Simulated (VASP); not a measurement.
# The low-index faces of Os, part 2 of 5

Which face of Os is cheapest, and which holds its electrons hardest?

VASP 6.6.1; PBEsol; plane waves and PAW (Os).

So far. Step 3 (The bulk reference, job self-consistent run, k-mesh …): The run ends at a pressure of -1.47 GPa.

## 4. Surface relaxation, 8 atoms, face Os(0001)

System of this step: Os(0001). The cell holds 8 atoms: 8 Os. Cell: a = 2.729 Å, b = 2.729 Å, c = 30.089 Å, α = 90.0°, β = 90.0°, γ = 60.0°. It derives from Os. 8 layers of hcp Os, cut at this functional's lattice. Vacuum lies along c.

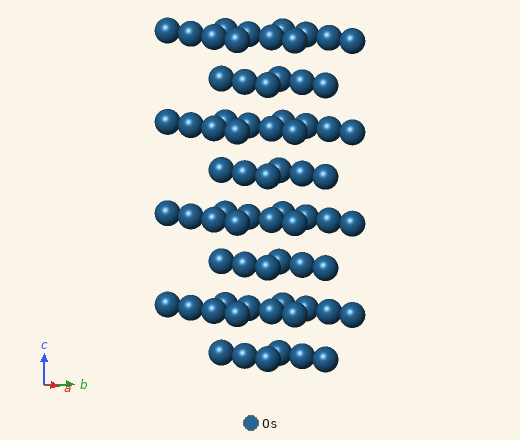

The cell of this step (osmium blue). 3×2×1 cells are drawn. Some periodic images of atoms are drawn too.

All atoms relax at the fixed cell.

INCAR reads:

```
SYSTEM = Os
PREC = Normal
ENCUT = 320
EDIFF = 1E-05
NELM = 120
ISMEAR = 1
SIGMA = 0.15
LREAL = .FALSE.
ALGO = Fast
GGA = PS
NBANDS = 40
LASPH = .TRUE.
LORBIT = 11
LWAVE = .FALSE.
LCHARG = .FALSE.
KPAR = 4
IBRION = 2
NSW = 40
ISIF = 2
EDIFFG = -0.03
POTIM = 0.4
MAXMIX = 40
```

POSCAR reads:

```
Os
1.0
    2.7290302526      0.0000000000      0.0000000000
    1.3645151263      2.3634095264      0.0000000000
    0.0000000000      0.0000000000     30.0890956741
Os
8
Direct
    0.6666666700      0.6666666700      0.2492597300
    0.0000000000      0.0000000000      0.3208998100
    0.6666666700      0.6666666700      0.3925398900
    0.0000000000      0.0000000000      0.4641799600
    0.6666666700      0.6666666700      0.5358200400
    0.0000000000      0.0000000000      0.6074601100
    0.6666666700      0.6666666700      0.6791001900
    0.0000000000      0.0000000000      0.7507402700
```

KPOINTS reads:

```
Automatic mesh
0
Gamma
15 15 1
0 0 0
```

PAW data sets: Os (PBE family, release 64).

The run is started by

```
> mpirun -np 4 vasp_std
```

The program printed:

```text
[banner, memory and clock lines left out]
running    4 mpi-ranks, on    1 nodes
 distrk:  each k-point on    1 cores,    4 groups
 distr:  one band on    1 cores,    1 groups

 POSCAR found type information on POSCAR Os
 POSCAR found :  1 types and       8 ions
 [... a notice as in an earlier step ...]

 LDA part: xc-table for (Slater+PW92), standard interpolation
 POSCAR, INCAR and KPOINTS ok, starting setup
 FFT: planning ... GRIDC
 FFT: planning ... GRID_SOFT
 FFT: planning ... GRID
 WAVECAR not read
 entering main loop
       N       E                     dE             d eps       ncg     rms          rms(c)
DAV:   1     0.335321252954E+03    0.33532E+03   -0.22331E+04  2200   0.978E+02
DAV:   2    -0.635878391676E+02   -0.39891E+03   -0.37155E+03  2544   0.385E+02
DAV:   3    -0.992137919917E+02   -0.35626E+02   -0.33597E+02  2944   0.887E+01
DAV:   4    -0.101320282686E+03   -0.21065E+01   -0.20619E+01  3016   0.204E+01
DAV:   5    -0.101415081198E+03   -0.94799E-01   -0.92459E-01  3096   0.336E+00    0.488E+01
RMM:   6    -0.969096106520E+02    0.45055E+01   -0.62583E+00  2210   0.128E+01    0.194E+01
RMM:   7    -0.156861908843E+03   -0.59952E+02   -0.96283E+01  3499   0.305E+01    0.499E+01
RMM:   8    -0.963789523846E+02    0.60483E+02   -0.17529E+01  2703   0.169E+01    0.767E+00
RMM:   9    -0.951258846063E+02    0.12531E+01   -0.74669E+00  2702   0.754E+00    0.269E+00
RMM:  10    -0.951107823969E+02    0.15102E-01   -0.13300E+00  2603   0.395E+00    0.184E+00
RMM:  11    -0.951231581989E+02   -0.12376E-01   -0.30317E-01  2927   0.167E+00    0.131E+00
RMM:  12    -0.951224354749E+02    0.72272E-03   -0.45629E-02  2423   0.884E-01    0.971E-01
RMM:  13    -0.951177283413E+02    0.47071E-02   -0.32614E-02  2461   0.611E-01    0.582E-01
RMM:  14    -0.951166379438E+02    0.10904E-02   -0.10166E-02  2609   0.393E-01    0.429E-01
RMM:  15    -0.951127390577E+02    0.38989E-02   -0.81715E-03  2680   0.243E-01    0.263E-01
RMM:  16    -0.951121454028E+02    0.59365E-03   -0.26357E-03  2945   0.126E-01    0.203E-01
RMM:  17    -0.951113770872E+02    0.76832E-03   -0.17491E-03  2647   0.963E-02    0.928E-02
RMM:  18    -0.951113091286E+02    0.67959E-04   -0.78294E-04  2720   0.615E-02    0.417E-02
RMM:  19    -0.951113117288E+02   -0.26002E-05   -0.32374E-04  2311   0.421E-02    0.293E-02
RMM:  20    -0.951113221246E+02   -0.10396E-04   -0.68463E-05  1601   0.231E-02    0.198E-02
RMM:  21    -0.951113345025E+02   -0.12378E-04   -0.35417E-05  1376   0.151E-02    0.120E-02
RMM:  22    -0.951113469375E+02   -0.12435E-04   -0.13087E-05  1339   0.114E-02    0.774E-03
RMM:  23    -0.951113546360E+02   -0.76985E-05   -0.80886E-06  1187   0.826E-03
   1 F= -.95111355E+02 E0= -.95110055E+02  d E =-.951114E+02
 curvature:   0.00 expect dE= 0.000E+00 dE for cont linesearch  0.000E+00
 trial: gam= 0.00000 g(F)=  0.158E+00 g(S)=  0.000E+00 ort = 0.000E+00 (trialstep = 0.100E+01)
 search vector abs. value=  0.158E+00
 bond charge predicted
       N       E                     dE             d eps       ncg     rms          rms(c)
DAV:   1    -0.951847132054E+02   -0.73366E-01   -0.29771E+01  2160   0.224E+01    0.947E-01
RMM:   2    -0.952148935848E+02   -0.30180E-01   -0.20871E-01  2237   0.327E+00    0.172E+00
RMM:   3    -0.952289857206E+02   -0.14092E-01   -0.78580E-02  2629   0.930E-01    0.161E+00
RMM:   4    -0.952211511084E+02    0.78346E-02   -0.33210E-02  2324   0.837E-01    0.119E+00
RMM:   5    -0.952235773228E+02   -0.24262E-02   -0.13740E-02  2630   0.413E-01    0.944E-01
RMM:   6    -0.952060926661E+02    0.17485E-01   -0.97030E-03  2325   0.373E-01    0.619E-01
RMM:   7    -0.951986521645E+02    0.74405E-02   -0.21165E-02  2589   0.314E-01    0.317E-01
RMM:   8    -0.951984892345E+02    0.16293E-03   -0.50884E-03  2904   0.185E-01    0.191E-01
RMM:   9    -0.951984564607E+02    0.32774E-04   -0.17946E-03  2720   0.899E-02    0.143E-01
RMM:  10    -0.951984743844E+02   -0.17924E-04   -0.59715E-04  2645   0.577E-02    0.796E-02
RMM:  11    -0.951984871419E+02   -0.12758E-04   -0.21928E-04  2275   0.360E-02    0.707E-02
RMM:  12    -0.951984412779E+02    0.45864E-04   -0.29453E-05  1440   0.234E-02    0.457E-02
RMM:  13    -0.951984107566E+02    0.30521E-04   -0.45181E-05  1588   0.195E-02    0.228E-02
RMM:  14    -0.951984104108E+02    0.34580E-06   -0.45145E-05  1592   0.166E-02
   2 F= -.95198410E+02 E0= -.95198369E+02  d E =-.870558E-01
[...]
3 F= -.95198592E+02 E0= -.95198558E+02  d E =-.872372E-01
[...]
4 F= -.95203127E+02 E0= -.95203158E+02  d E =-.453474E-02
[...]
5 F= -.95203238E+02 E0= -.95203287E+02  d E =-.464659E-02
[...]
6 F= -.95203989E+02 E0= -.95204064E+02  d E =-.750854E-03
[...]
7 F= -.95204116E+02 E0= -.95204200E+02  d E =-.877139E-03
[...]
8 F= -.95204680E+02 E0= -.95204788E+02  d E =-.564036E-03
 ZBRENT: can't locate minimum, use default step
 trial-energy change:   -0.000564  1 .order   -0.000554   -0.000611   -0.000497
 step:   4.6343(harm=  6.2518)  dis= 0.01189  next Energy=   -95.205763 (dE=-0.165E-02)
 bond charge predicted
       N       E                     dE             d eps       ncg     rms          rms(c)
DAV:   1    -0.952059131280E+02   -0.12349E-02   -0.17849E+00  2160   0.559E+00    0.213E-01
RMM:   2    -0.952054320924E+02    0.48104E-03   -0.60196E-03  2193   0.673E-01    0.432E-02
RMM:   3    -0.952055876167E+02   -0.15552E-03   -0.11607E-03  2355   0.178E-01    0.381E-02
RMM:   4    -0.952056313408E+02   -0.43724E-04   -0.30583E-04  2677   0.703E-02    0.292E-02
RMM:   5    -0.952056341819E+02   -0.28411E-05   -0.42099E-05  1605   0.236E-02
   9 F= -.95205634E+02 E0= -.95205824E+02  d E =-.151864E-02
 curvature:  -4.50 expect dE=-0.360E-03 dE for cont linesearch -0.730E-04
 trial: gam=-0.04955 g(F)=  0.800E-04 g(S)=  0.000E+00 ort = 0.117E-03 (trialstep = 0.185E+01)
 search vector abs. value=  0.704E-04
 reached required accuracy - stopping structural energy minimisation
```

Wall time 49 s (4 MPI ranks of Intel Xeon 6975P-C (Granite Rapids), shared host); peak memory 0.8 GiB.

From OUTCAR (step 4):

```text
  LATTYP: Found a hexagonal cell.
 ALAT       =     2.7290302526
 C/A-ratio  =    11.0255632549

 Subroutine GETGRP returns: Found 12 space group operations
 (whereof  6 operations were pure point group operations)

The static configuration has the point symmetry C_3v.
 The point group associated with its full space group is D_3d.

 Found     27 irreducible k-points:

   k-points           NKPTS =     27   k-points in BZ     NKDIM =     27   number of bands    NBANDS=     40

   dimension x,y,z NGX =    12 NGY =   12 NGZ =  140
   dimension x,y,z NGXF=    24 NGYF=   24 NGZF=  280

   ENCUT  =  320.0 eV  23.52 Ry    4.85 a.u.   3.98  3.98 43.89*2*pi/ulx,y,z

   NELECT =      64.0000    total number of electrons

 E-fermi :   3.1031

 k-point     1 :       0.0000    0.0000    0.0000
  band No.  band energies     occupation
    ...
     34       2.3235      2.00000
     35       2.3235      2.00000
     36       2.9918      1.94718
     37       2.9918      1.94717
     38       3.1211      0.79856
     39       3.4079     -0.01439
     40       3.7563     -0.00000

 k-point     2 :       0.0667    0.0000    0.0000
  band No.  band energies     occupation
    ...
     35       2.2670      2.00000
     36       2.6435      2.00013
     37       2.8105      2.01869
     38       2.9402      2.06377
     39       3.0784      1.27413
     40       3.7211     -0.00000

  Total       -5.4023076     -5.4023076     -1.0219420      0.0000000     -0.0000000      0.0000000
  in kB      -44.5998530    -44.5998530     -8.4368510      0.0000000     -0.0000000      0.0000000
  external PRESSURE =     -32.5455190 kB  Pullay stress =       0.0000000 kB

  energy-cutoff  :      320.00
  volume of cell :      194.07
      direct lattice vectors                 reciprocal lattice vectors
     2.729030253  0.000000000  0.000000000     0.366430529 -0.211558765  0.000000000
     1.364515126  2.363409526  0.000000000     0.000000000  0.423117529  0.000000000
     0.000000000  0.000000000 30.089095674     0.000000000  0.000000000  0.033234631

 POSITION                                       TOTAL-FORCE (eV/Angst)
 -----------------------------------------------------------------------------------
      2.72903      1.57561      7.56584         0.000000      0.000000      0.015569
      0.00000      0.00000      9.63940         0.000000     -0.000000     -0.011783
      2.72903      1.57561     11.79924         0.000000      0.000000      0.025007
      1.36452      2.36341     13.97283        -0.000000     -0.000000      0.005427
      2.72903      1.57561     16.11626         0.000000      0.000000     -0.005427
      1.36452      2.36341     18.28985        -0.000000     -0.000000     -0.025007
      2.72903      1.57561     20.44970         0.000000      0.000000      0.011783
      0.00000      0.00000     22.52326        -0.000000     -0.000000     -0.015569
 -----------------------------------------------------------------------------------
    total drift:                               -0.000003     -0.000002     -0.000000

  FREE ENERGIE OF THE ION-ELECTRON SYSTEM (eV)
  ---------------------------------------------------
  free  energy   TOTEN  =       -95.2056341819 eV

  energy  without entropy=      -95.2062041468  energy(sigma->0) =      -95.20582417

 total charge
# of ion       s       p       d       tot
------------------------------------------
    1        0.663   0.631   5.989   7.282
    2        0.672   0.817   6.083   7.571
    3        0.662   0.789   6.077   7.528
    4        0.664   0.798   6.068   7.530
    5        0.664   0.798   6.068   7.530
    6        0.662   0.789   6.077   7.528
    7        0.672   0.817   6.083   7.571
    8        0.663   0.631   5.989   7.282
--------------------------------------------------
tot          5.320   6.071  48.433  59.823

[... 1 part as in an earlier step ...]

[... 7 further parts left out ...]
```

CONTCAR:

```
Os
   1.00000000000000
     2.7290302525999999    0.0000000000000000    0.0000000000000000
     1.3645151262999999    2.3634095263999999    0.0000000000000000
     0.0000000000000000    0.0000000000000000   30.0890956741000011
  Os
     8
Direct
     0.6666666699999979    0.6666666699999979    0.2514478242102874
     0.0000000000000000    0.0000000000000000    0.3203617537428523
     0.6666666699999979    0.6666666699999979    0.3921434656370762
     0.0000000000000000    1.0000000000000000    0.4643818869455937
     0.6666666699999979    0.6666666699999979    0.5356181130544063
     0.0000000000000000    1.0000000000000000    0.6078565343629239
     0.6666666699999979    0.6666666699999979    0.6796382462571477
     0.0000000000000000    0.0000000000000000    0.7485521757897124
```

The run keeps the 12 symmetry operations of its start, so it cannot find a distortion of lower symmetry.

Step by step:

| step | energy less that of the first step (eV) | largest force (eV/Å) |
| --- | --- | --- |
| 1 | 0.0000 | 1.0516 |
| 2 | -0.0871 | 0.2403 |
| 3 | -0.0872 | 0.2384 |
| 4 | -0.0918 | 0.0685 |
| 5 | -0.0919 | 0.0797 |
| 6 | -0.0926 | 0.0381 |
| 7 | -0.0928 | 0.0606 |
| 8 | -0.0933 | 0.0444 |
| 9 | -0.0943 | 0.0250 |

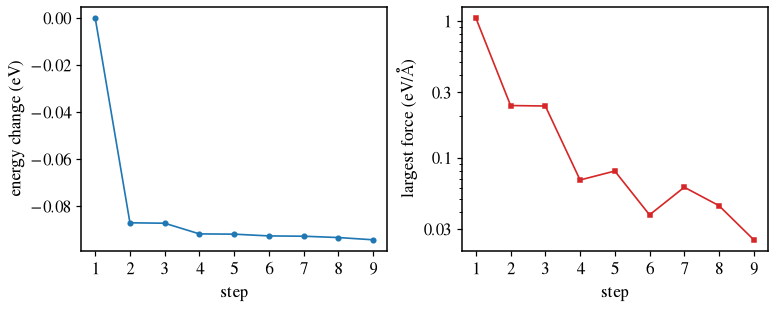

Energy and largest force along the relaxation.

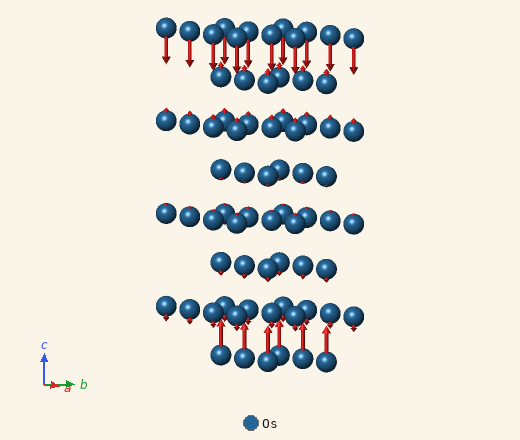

Displacements in the relaxation, exaggerated; the longest in the cell stands for 0.07 Å. 3×2×1 cells are drawn. Some periodic images of atoms are drawn too.

The atoms that moved most (Å):

| atom | dx | dy | dz | length |
| --- | --- | --- | --- | --- |
| Os1 | 0.000 | 0.000 | 0.066 | 0.066 |
| Os8 | 0.000 | 0.000 | -0.066 | 0.066 |
| Os7 | 0.000 | 0.000 | 0.016 | 0.016 |
| Os2 | 0.000 | 0.000 | -0.016 | 0.016 |
| Os3 | 0.000 | 0.000 | -0.012 | 0.012 |
| Os6 | 0.000 | 0.000 | 0.012 | 0.012 |
| Os4 | 0.000 | 0.000 | 0.006 | 0.006 |
| Os5 | 0.000 | 0.000 | -0.006 | 0.006 |

The relaxed structure:

```cif
data_structure
_symmetry_space_group_name_H-M 'P 1'
_symmetry_Int_Tables_number 1
_cell_length_a 2.7290
_cell_length_b 2.7290
_cell_length_c 30.0891
_cell_angle_alpha 90.000
_cell_angle_beta 90.000
_cell_angle_gamma 60.000
_cell_volume 194.07
loop_
_atom_site_label
_atom_site_type_symbol
_atom_site_fract_x
_atom_site_fract_y
_atom_site_fract_z
_atom_site_occupancy
Os1 Os 0.66667 0.66667 0.25145 1
Os2 Os 0.00000 0.00000 0.32036 1
Os3 Os 0.66667 0.66667 0.39214 1
Os4 Os 0.00000 0.00000 0.46438 1
Os5 Os 0.66667 0.66667 0.53562 1
Os6 Os 0.00000 0.00000 0.60786 1
Os7 Os 0.66667 0.66667 0.67964 1
Os8 Os 0.00000 0.00000 0.74855 1
```

Numbers from this step:

```
electronic cycles       : 72
electrons               : 64
free energy (TOTEN)     : -95.2056 eV
energy at zero smearing : -95.2058 eV
Fermi energy            : 3.103 eV
```

The run ended after 9 ionic steps, 0.094 eV below its first step, once the forces on the free atoms met EDIFFG = -0.03.

(Continued in part 3 of 5.)

[Lines on the potential files, build, host, timing and source positions are cut from VASP's logs without a mark.]

[Logs are printed without paths, hosts, clocks, repeated set-up lines and the standing remarks that a program may print on its own settings, such as how far it seeks lower states.]

[Hosts, paths, dates, database ids (printed as entryN), source tags and the programs' standing remarks are cut or masked in the printed files.]

[Runs that stopped without an error message from VASP are left out.]

[In band tables of VASP the shares of atoms and orbitals are scaled to a sum of 1 inside the atoms' spheres.]
